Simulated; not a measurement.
**CH4S (methanethiol) at r2SCAN/cc-pVTZ**

Aim: the electronic atomisation energy of CH4S (methanethiol) at r2SCAN/cc-pVTZ, from 4 runs. 

The results are computed with an electronic-structure code.

44 further runs of the same task are left out: 44 set aside as unsound or not needed.

### Step 1. The system as given

CH4S: 6 atoms, total charge 0, spin state singlet. SMILES: `CS`. The coordinates come from a PBE0-D4/def2-TZVP relaxation.

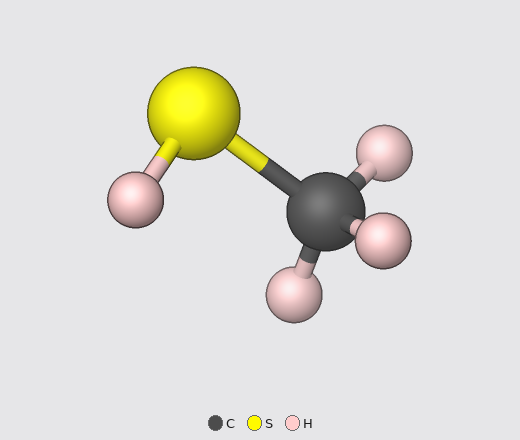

The structure, seen from a chosen angle (carbon dark grey, sulfur yellow, hydrogen pink).

### Step 2. A single-point energy at r2SCAN/cc-pVTZ

File input.yaml:

```yaml
basis:
  gaussian: {orbitals: cc-pVTZ}
crystal:
  periodic: [false, false, false]
  atoms:
    - symbol: C
      position_ang: [-0.144730, -0.282510, -0.375110]
    - symbol: S
      position_ang: [0.565000, 0.041950, 1.253720]
    - symbol: H
      position_ang: [-1.183620, 0.040360, -0.430010]
    - symbol: H
      position_ang: [-0.109440, -1.363350, -0.511920]
    - symbol: H
      position_ang: [0.439040, 0.186520, -1.166170]
    - symbol: H
      position_ang: [0.433740, 1.377050, 1.229490]
hamiltonian: {xc: r2scan}
accuracy: high
output: {orbitals: {seedname: orbitals}}
```

The run is started by

```sh
$ dft run input.yaml --threads 1 --pin off --max-ram 3480MiB --events-out events.jsonl --progress --plain --runs-dir runs
```

Log:

```text
Warning: RAYON_NUM_THREADS=1 ignored (pool sized by the plan → 1); use --threads N
Functional definition: r2SCAN
  name "r2SCAN"
  parameter k0 = 0.174
  parameter k1 = 0.065
  parameter a1 = 4.9479
  exchange = r2scan_x(k0 = k0, k1 = k1, a1 = a1)
  correlation = r2scan_c
2103 factors; integrals over basis functions are off by at most 3.6e-9 eV
mean field evaluation 1: about -11932.0669 eV, gradient 4.6e1 eV
mean field evaluation 2: about -11927.0605 eV, gradient 6.0e1 eV
mean field evaluation 4: about -11936.9722 eV, gradient 1.9e0 eV
mean field evaluation 8: about -11936.9771 eV, gradient 8.9e-2 eV
mean field evaluation 16: about -11936.9771 eV, gradient 2.5e-6 eV
mean field -11936.97714975 eV, -438.6758190795 hartree, gradient 4.1e-8 eV, S^2 0.000000; 0 other end points of the search recorded, 0 dependent functions left out
reference -11936.97715042 eV, -438.6758191041 hartree; 13, 13 occupied and 107, 107 virtual orbitals, 2103 factors
Total energy: -11936.97715042 eV, -438.6758191041 hartree
```

Run time: 9.3 s. Hardware: 1 thread of Arm Neoverse V2, shared host; peak memory 0.33 GiB.

### Step 3. The C atom at the same level

File job.yaml:

```yaml
crystal:
  periodic: [false, false, false]
  atoms:
    - {symbol: C, position_ang: [0.000000, 0.000000, 0.000000]}
basis:
  gaussian: {orbitals: cc-pVTZ}
magnetization: {spin_polarized: true, initial_magnetization: 2}
hamiltonian: {xc: r2scan}
accuracy: high
```

Run the same way, it converges to -37.83209 Eh (log not shown).

### Step 4. The H atom, same level

File run.yaml:

```yaml
crystal:
  periodic: [false, false, false]
  atoms:
    - {symbol: H, position_ang: [0.000000, 0.000000, 0.000000]}
basis:
  gaussian: {orbitals: cc-pVTZ}
magnetization: {spin_polarized: true, initial_magnetization: 1}
hamiltonian: {xc: r2scan}
accuracy: high
```

Run the same way, it converges to -0.49993 Eh (log not shown).

### Step 5. The S atom, same level

File run.yaml:

```yaml
crystal:
  periodic: [false, false, false]
  atoms:
    - symbol: S
      position_ang: [0.000000, 0.000000, 0.000000]
basis:
  gaussian:
    orbitals: cc-pVTZ
magnetization:
  spin_polarized: true
  initial_magnetization: 2
hamiltonian:
  xc: r2scan
accuracy: high
```

The run is started by

```sh
$ dft run run.yaml --threads 1 --pin off --max-ram 3480MiB --events-out events.jsonl --progress --plain --runs-dir runs
```

Log, shortened:

```text
Warning: RAYON_NUM_THREADS=1 ignored (pool sized by the plan → 1); use --threads N
[... 7 set-up lines as earlier in the session ...]
334 factors; integrals over basis functions are off by at most 2.5e-9 eV
mean field evaluation 1: about -10832.4130 eV, gradient 4.8e0 eV
mean field evaluation 2: about -10832.5507 eV, gradient 2.0e0 eV
mean field evaluation 4: about -10832.5709 eV, gradient 6.9e-2 eV
mean field evaluation 8: about -10832.5683 eV, gradient 3.5e-3 eV
mean field evaluation 16: about -10832.5683 eV, gradient 2.4e-8 eV
mean field evaluation 32: about -10832.5683 eV, gradient 1.7e-3 eV
mean field -10832.56827615 eV, -398.0895415700 hartree, gradient 2.4e-8 eV, S^2 2.006729; 1 other end points of the search recorded, 0 dependent functions left out
reference -10832.56827728 eV, -398.0895416115 hartree; 9, 7 occupied and 25, 27 virtual orbitals, 334 factors
Total energy: -10832.56827728 eV, -398.0895416115 hartree
```

Wall time 2.6 s (1 thread of Arm Neoverse V2, shared host); peak memory 0.12 GiB.

### Step 6. What came out

At r2SCAN/cc-pVTZ:

| quantity | value |
| --- | --- |
| molecule: total energy | -438.67582 Eh |
| molecule: HOMO energy | -5.77 eV |
| molecule: LUMO energy | 0.08 eV |
| molecule: HOMO–LUMO gap | 5.85 eV |
| C atom: total energy | -37.83209 Eh |
| C atom: ⟨S²⟩ | 2.006 |
| H atom: total energy | -0.49993 Eh |
| H atom: ⟨S²⟩ | 0.750 |
| S atom: total energy | -398.08954 Eh |
| S atom: ⟨S²⟩ | 2.007 |
| electronic atomisation energy | 20.530 eV |

**Reading.** Taking the molecule apart into free atoms costs 20.53 eV (473 kcal/mol), before zero-point energy and without spin-orbit coupling.
